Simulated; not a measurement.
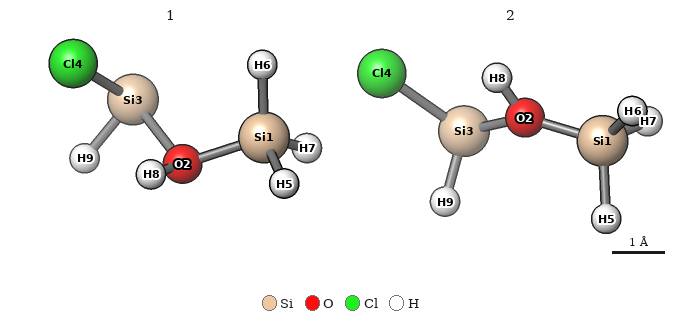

Two geometries of Si2H5OCl, drawn at one scale. One is the start of a relaxation, the other its converged end. The picture is a ball-and-stick view, seen at a tilt.

All numbers below come from an electronic-structure code, RKS r2SCAN-D4/def2-SVP. Settings: no spin polarisation; force threshold 0.02 eV/Å; at most 50 steps.

### Which geometry has the lower energy?

Structure 1 is the relaxed one. The run was meant to prepare an end point of a later path (hydrogen shift) calculation, from a guessed geometry; whether the relaxed structure still is that end point isn't judged here. The energy falls by 2.480 eV in 37 accepted moves (38 points after the start). Largest force component: 7.7 eV/Å at the start, 0.016 eV/Å at the end. The line search rejected the trial step at point 19 of the run, counted from 0. The atom that moves furthest after the best rigid fit is H8 (1.91 Å). By element the largest moves are H 1.91 Å, O 0.92 Å, Cl 0.92 Å, Si 0.71 Å. Among the contacts that change: Si3–H8 1.864 → 2.501 Å, O2–Si3 1.666 → 2.035 Å, Si1–O2 1.607 → 1.733 Å, Si3–H9 1.424 → 1.528 Å. Bond angles that change, for instance: Si1–O2–Si3 138.9° → 114.6°, Si3–O2–H8 85.1° → 107.0°, O2–Si3–H9 109.9° → 88.6°. Cost: 110 s on 2 threads of AMD EPYC 7R43 64-Core Processor (Zen 3) (shared host), peak memory 0.16 GiB.
